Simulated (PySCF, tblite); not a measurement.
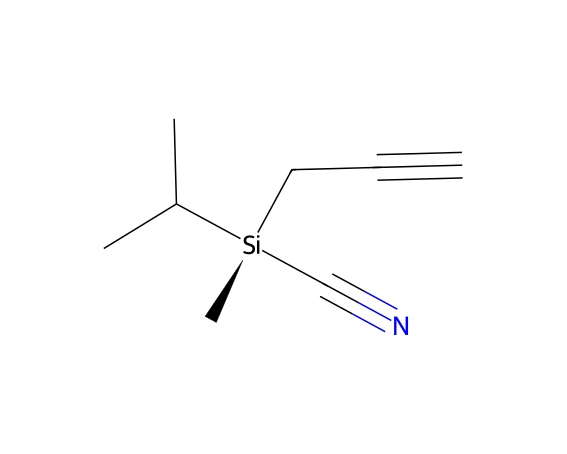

Write the SMILES.

C#CC[Si@](C)(C#N)C(C)C

What is the molecular formula?

C8H13NSi.

An optimisation with GFN2-xTB gave a structure of which point group?

C1.

More results for the same structure follow; atom numbers are the same in all pictures, views and colours differ. The geometry was computed by an optimisation with GFN2-xTB. A GFN2-xTB frequency run at this geometry shows a minimum.

## Shape

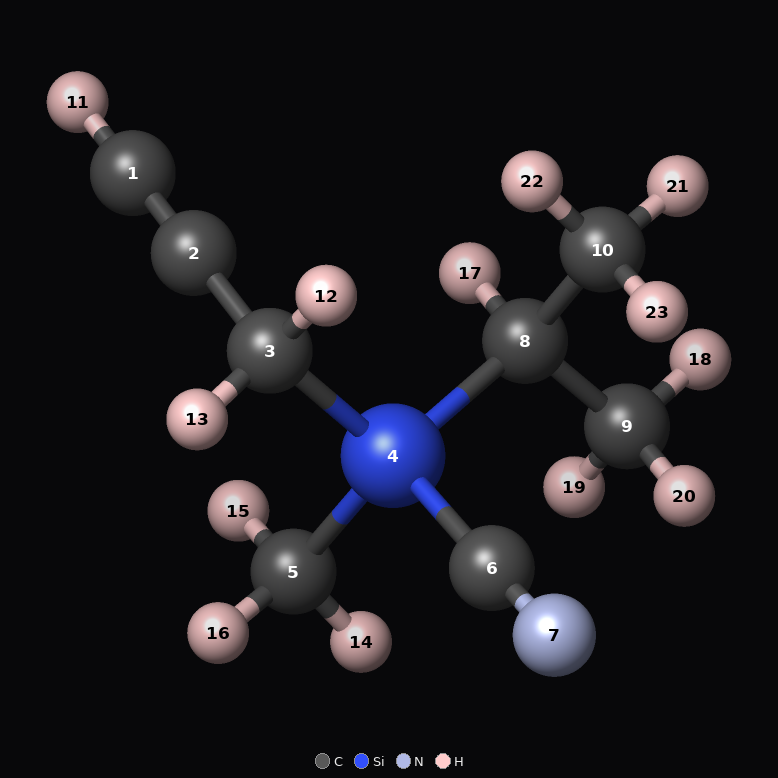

Numbered structure. A GFN2-xTB frequency run at this geometry shows a minimum.

What is the geometry at C9?

C9 has 4 neighbours (C8 at 1.53, H18 at 1.09, H19 at 1.09, H20 at 1.09 Å); the arrangement is tetrahedral.

How are the neighbours of atom 6 arranged?

C6 has 2 neighbours (Si4 at 1.88, N7 at 1.15 Å); the arrangement is linear.

What is the geometry at C1?

C1 has 2 neighbours (C2 at 1.20, H11 at 1.05 Å); the arrangement is linear.

Describe the coordination of atom 8.

C8 has 4 neighbours (Si4 at 1.92, C9 at 1.53, C10 at 1.53, H17 at 1.10 Å); the arrangement is tetrahedral.

What is the dihedral angle C6–Si4–C8–C9?

62° in size, that is gauche.

## Electronic properties

A GFN2-xTB frequency run at this geometry shows a minimum. Method: PBE0/pcSseg-1, gas phase (PySCF 2.14.0).

Give the HOMO energy (Kohn–Sham orbital) at this level.

−7.72 eV.

Estimate the dipole moment.

3.57 D.

What is the HOMO–LUMO gap?

7.59 eV.

## NMR shielding

The questions are on isotropic NMR shieldings of the H atoms. A GFN2-xTB frequency run at this geometry shows a minimum. Properties computed with GIAO PBE0/pcSseg-1 NMR shielding, non-relativistic, gas phase (PySCF 2.14.0).

Which H atom is the most shielded (lowest chemical shift)?

H16 (31.37 ppm).

Which H atom is the least shielded (highest chemical shift)?

H12 (29.62 ppm).

How wide is the range of H shifts?

1.75 ppm.

List the isotropic NMR shieldings of the H atoms.

```
atom  σ (ppm)
 H11    30.42
 H12    29.62
 H13    29.84
 H14    31.18
 H15    31.16
 H16    31.37
 H17    30.31
 H18    30.50
 H19    30.55
 H20    30.55
 H21    30.52
 H22    30.40
 H23    30.56
```

## Charges

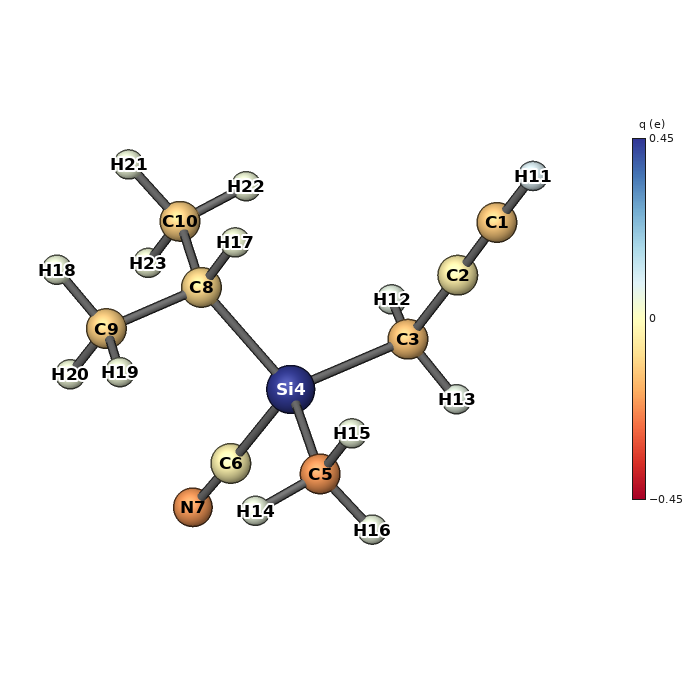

Atoms are coloured by their Hirshfeld charges. A GFN2-xTB frequency run at this geometry shows a minimum. Method: PBE0/pcSseg-1, gas phase (PySCF 2.14.0).

List the Hirshfeld charges.

| atom | value (e) |
| --- | --- |
| C1 | −0.13 |
| C2 | −0.04 |
| C3 | −0.14 |
| Si4 | 0.44 |
| C5 | −0.21 |
| C6 | −0.03 |
| N7 | −0.21 |
| C8 | −0.10 |
| C9 | −0.12 |
| C10 | −0.12 |
| H11 | 0.09 |
| H12 | 0.06 |
| H13 | 0.06 |
| H14 | 0.05 |
| H15 | 0.05 |
| H16 | 0.05 |
| H17 | 0.04 |
| H18 | 0.04 |
| H19 | 0.04 |
| H20 | 0.04 |
| H21 | 0.04 |
| H22 | 0.04 |
| H23 | 0.04 |

The geometry is semi-empirical. Around Si such bond lengths and angles can be off by a tenth of an ångström or more and by several degrees, and values that hang on the shape move with them.

Wall time with 23 atoms in the input: PBE0/pcSseg-1 NMR shielding in PySCF, 1.9 min, on one thread of Arm Neoverse N1. The hosts were shared with other jobs.
